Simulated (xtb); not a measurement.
# GFN2-xTB run of C3H6SSi (SMILES CC1=C[SiH2]S1)

Aim: the solvation energy at fixed shape (GBSA, toluene) of C3H6SSi at GFN2-xTB, from 2 runs. 

The results are computed with xtb 6.7.1.

**1. The structure to begin with**

The species is C3H6SSi (11 atoms), meant as a singlet with charge 0. As SMILES, `CC1=C[SiH2]S1`. Geometry: optimised at GFN2-xTB.

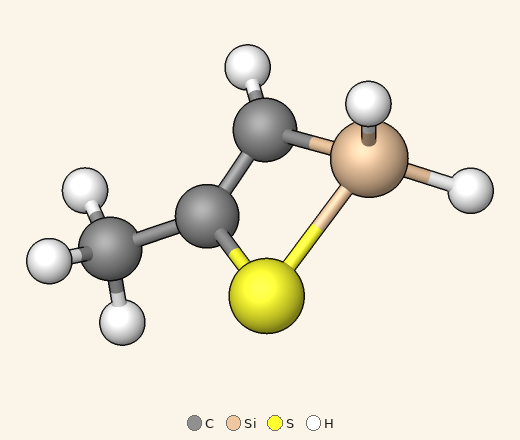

The structure, seen from a chosen angle (carbon grey, silicon light orange, sulfur yellow, hydrogen white).

**2. Energy and gradient at GFN2-xTB**

.CHRG reads:

```
0
```

.UHF reads:

```
0
```

coord reads:

```
$coord
     -3.417966538872      0.297121638575      0.842080858394  c
     -0.745307983552      0.190030859092      0.035526851143  c
      1.206514541529     -1.173066389123      0.930482246504  c
      3.738690856743     -0.047299844899     -1.250337290359  si
      0.361051073371      2.066358825495     -2.520913547512  s
     -3.751011871076     -0.977290762611      2.421381672528  h
     -4.645834985609     -0.220077504474     -0.728527215566  h
     -3.904268659783      2.219540025157      1.398019386998  h
      1.095096289221     -2.483251305848      2.483742634641  h
      5.608480370754      1.726888424467     -0.300485351077  h
      4.577974920473     -1.706649457672     -3.272060784790  h
$end
```

The run is started by

```console
$ xtb coord --json --grad > coord.out 2> xtb.err
```

What it wrote:

```text
* xtb version 6.7.1
[...]
          :  # basis functions                  38          :
[...]
          :  # electrons                        28          :
[...]
          :  Hamiltonian                  GFN2-xTB          :
[...]
          :  net charge                          0          :
          :  unpaired electrons                  0          :
[...]
   *** convergence criteria satisfied after 14 iterations ***
[...]
         ::                     SUMMARY                     ::
         :::::::::::::::::::::::::::::::::::::::::::::::::::::
         :: total energy             -14.435527037282 Eh    ::
         :: gradient norm              0.000396348633 Eh/a0 ::
         :: HOMO-LUMO gap              3.003250568382 eV    ::
         ::.................................................::
         :: SCC energy               -14.618601994796 Eh    ::
         :: -> isotropic ES            0.024794242789 Eh    ::
         :: -> anisotropic ES          0.000480572941 Eh    ::
         :: -> anisotropic XC          0.005245002335 Eh    ::
         :: -> dispersion             -0.007926507032 Eh    ::
         :: repulsion energy           0.183074957514 Eh    ::
         :: add. restraining           0.000000000000 Eh    ::
         :: total charge              -0.000000000000 e     ::
         :::::::::::::::::::::::::::::::::::::::::::::::::::::
[...]
        14        2.0000           -0.3516707              -9.5694 (HOMO)
        15                         -0.2413033              -6.5662 (LUMO)
[...]
     #   Z          covCN         q      C6AA      α(0)
     1   6 c        3.769    -0.104    22.518     6.763
     2   6 c        3.244     0.064    25.643     8.205
     3   6 c        2.986    -0.172    32.470     9.347
     4  14 si       3.901     0.499    96.743    18.811
     5  16 s        2.053    -0.374   157.507    21.123
     6   1 h        0.925     0.046     2.371     2.408
     7   1 h        0.925     0.061     2.182     2.310
     8   1 h        0.925     0.061     2.182     2.310
     9   1 h        0.926     0.027     2.627     2.534
    10   1 h        0.921    -0.055     4.209     3.209
    11   1 h        0.921    -0.055     4.209     3.208
[...]
     #   Z sym  total        # sym  WBO       # sym  WBO       # sym  WBO
 ---------------------------------------------------------------------------
     1   6 c    3.997 --     2 c    1.049     6 h    0.978     7 h    0.962
                             8 h    0.962
     2   6 c    3.966 --     3 c    1.778     5 s    1.083     1 c    1.049
     3   6 c    3.970 --     2 c    1.778     4 si   0.975     9 h    0.969
                             5 s    0.122
     4  14 si   3.628 --     3 c    0.975    10 h    0.880    11 h    0.880
                             5 s    0.824
     5  16 s    2.144 --     2 c    1.083     4 si   0.824     3 c    0.122
     6   1 h    0.998 --     1 c    0.978
     7   1 h    0.996 --     1 c    0.962
     8   1 h    0.996 --     1 c    0.962
     9   1 h    0.999 --     3 c    0.969
    10   1 h    0.997 --     4 si   0.880
[...]
molecular dipole:
                 x           y           z       tot (Debye)
 q only:        0.607      -0.605       0.489
   full:        0.504      -0.720       0.658       2.790
molecular quadrupole (traceless):
[...]
          | TOTAL ENERGY              -14.435527037282 Eh   |
          | GRADIENT NORM               0.000396348633 Eh/α |
          | HOMO-LUMO GAP               3.003250568382 eV   |
           -------------------------------------------------
[...]
```

Standard error:

```text
normal termination of xtb
```

It took 0.073 s on 1 thread of AMD EPYC 7R43 (Zen 3), shared host.

**3. Energy and forces at GFN2-xTB (GBSA toluene)**

struc.sdf reads:

```

     RDKit          3D

 11 11  0  0  0  0  0  0  0  0999 V2000
   -1.8087    0.1572    0.4456 C   0  0  0  0  0  0  0  0  0  0  0  0
   -0.3944    0.1006    0.0188 C   0  0  0  0  0  0  0  0  0  0  0  0
    0.6385   -0.6208    0.4924 C   0  0  0  0  0  0  0  0  0  0  0  0
    1.9784   -0.0250   -0.6616 Si  0  0  0  0  0  4  0  0  0  0  0  0
    0.1911    1.0935   -1.3340 S   0  0  0  0  0  0  0  0  0  0  0  0
   -1.9849   -0.5172    1.2813 H   0  0  0  0  0  0  0  0  0  0  0  0
   -2.4585   -0.1165   -0.3855 H   0  0  0  0  0  0  0  0  0  0  0  0
   -2.0661    1.1745    0.7398 H   0  0  0  0  0  0  0  0  0  0  0  0
    0.5795   -1.3141    1.3143 H   0  0  0  0  0  0  0  0  0  0  0  0
    2.9679    0.9138   -0.1590 H   0  0  0  0  0  0  0  0  0  0  0  0
    2.4226   -0.9031   -1.7315 H   0  0  0  0  0  0  0  0  0  0  0  0
  2  1  1  0
  3  2  2  0
  4  3  1  0
  5  4  1  0
  5  2  1  0
  6  1  1  0
  7  1  1  0
  8  1  1  0
  9  3  1  0
 10  4  1  0
 11  4  1  0
M  END
$$$$
```

The run is started by

```console
$ xtb struc.sdf --grad --gbsa toluene --gfn 2 --norestart --molden -P 1 > struc.out 2> xtb.err
```

What it wrote, shortened:

```text
* xtb version 6.7.1
[...]
      * Solvation model:               GBSA
        Solvent                        toluene
[...]
        Solvent mass                       9.2140E+01 g/mol
[...]
          :  # basis functions                  38          :
[...]
          :  # electrons                        28          :
[...]
          :  Hamiltonian                  GFN2-xTB          :
[...]
          :  net charge                          0          :
          :  unpaired electrons                  0          :
[...]
   *** convergence criteria satisfied after 14 iterations ***
[...]
         ::                     SUMMARY                     ::
         :::::::::::::::::::::::::::::::::::::::::::::::::::::
         :: total energy             -14.443995887871 Eh    ::
         :: total w/o Gsasa/hb       -14.437783722891 Eh    ::
         :: gradient norm              0.006437555720 Eh/a0 ::
         :: HOMO-LUMO gap              3.055663092733 eV    ::
         ::.................................................::
         :: SCC energy               -14.627061600874 Eh    ::
         :: -> isotropic ES            0.028450269404 Eh    ::
         :: -> anisotropic ES         -0.000297445920 Eh    ::
         :: -> anisotropic XC          0.004351410233 Eh    ::
         :: -> dispersion             -0.007854509610 Eh    ::
         :: -> Gsolv                  -0.008934582678 Eh    ::
         ::    -> Gelec               -0.002722417698 Eh    ::
         ::    -> Gsasa               -0.010736044852 Eh    ::
         ::    -> Ghb                  0.000000000000 Eh    ::
         ::    -> Gshift               0.004523879872 Eh    ::
[...]
        14        2.0000           -0.3560349              -9.6882 (HOMO)
        15                         -0.2437413              -6.6325 (LUMO)
[...]
molecular dipole:
                 x           y           z       tot (Debye)
 q only:        0.778      -0.750       0.598
   full:        0.577      -0.791       0.716       3.083
molecular quadrupole (traceless):
[...]
          | TOTAL ENERGY              -14.443995887871 Eh   |
          | GRADIENT NORM               0.006437555720 Eh/α |
          | HOMO-LUMO GAP               3.055663092733 eV   |
           -------------------------------------------------
[...]
```

Standard error:

```text
normal termination of xtb
```

It took 0.077 s on 1 thread of AMD EPYC 7R43 (Zen 3), shared host.

**4. What came out**

At GFN2-xTB:

| quantity | value |
| --- | --- |
| gas phase: total energy | -14.43553 Eh |
| gas phase: dipole moment | 2.79 D |
| gas phase: HOMO energy | -9.57 eV |
| gas phase: LUMO energy | -6.57 eV |
| gas phase: HOMO–LUMO gap | 3.00 eV |
| gas phase: dispersion energy | -20.81 kJ/mol |
| gas phase: largest force on an atom | 0.012 eV/Å |
| gas phase: mean polarisability (D4 model) | 80.2 bohr³ |
| GBSA, toluene: total energy | -14.44400 Eh |
| GBSA, toluene: dipole moment | 3.08 D |
| GBSA, toluene: HOMO energy | -9.69 eV |
| GBSA, toluene: LUMO energy | -6.63 eV |
| GBSA, toluene: HOMO–LUMO gap | 3.06 eV |
| GBSA, toluene: dispersion energy | -20.62 kJ/mol |
| GBSA, toluene: solvent term in the energy | -23.5 kJ/mol |
| GBSA, toluene: largest force on an atom | 0.244 eV/Å |
| GBSA, toluene: mean polarisability (D4 model) | 80.0 bohr³ |
| energy change from gas to solvent at fixed shape | -0.230 eV |

The solvent model (GBSA, toluene) lowers the energy by 0.23 eV (−5.3 kcal/mol) at the same shape. Mulliken charges (gas phase) run from -0.37 on S5 to +0.50 on Si4.
